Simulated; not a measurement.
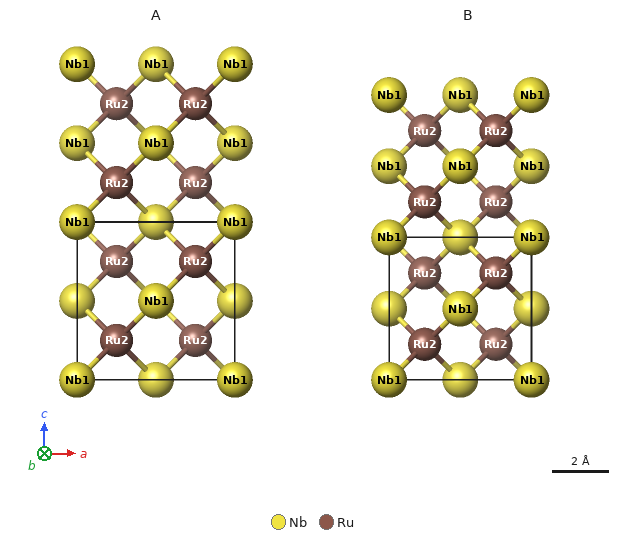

Two geometries of crystalline NbRu (built on the zinc blende_216 type) (coarse preliminary run), drawn at one scale. One is the start of a relaxation, the other its converged end. A ball-and-stick model of the conventional cell (4 times the calculation's cell), repeated 1 × 1 × 2 with one cell outlined, seen along the b axis. Lengths and directions refer to the drawn axes.

These are results of DFT PBE, scalar-relativistic, plane waves, PAW, not measurements. (plane-wave cutoff 420 eV; k-point mesh 6 × 6 × 6; occupations gaussian; smearing width 0.1 eV; no spin polarisation; cell and atoms relaxed; force threshold 0.04 eV/Å; at most 70 steps)

### Which geometry has the lower energy?

Structure A is the relaxed one. Case: zinc blende type (F-43m, No. 216). The energy falls by 1.992 eV per cell of the calculation in 5 accepted moves (7 points after the start). All forces vanish by symmetry, so only the cell relaxes. The pressure goes from 67.18 to 0.07 GPa. At 2 points the geometry stayed and the basis and grid were re-selected for the new cell (energy shift of 15.9 meV per cell of the calculation at most each time). No atom moves by more than 0.005 Å relative to the cell. The volume changes by +36.1 %, with a = b = c 5.152 → 5.709 Å (+10.8 %). Some distances before and after: Nb1–Ru2 2.231 → 2.472 Å. The space group stays F-43m (No. 216). Cost: 11 s on 1 thread of INTEL(R) XEON(R) PLATINUM 8581C CPU @ 2.10GHz (Emerald Rapids) (shared host), peak memory 0.38 GiB.
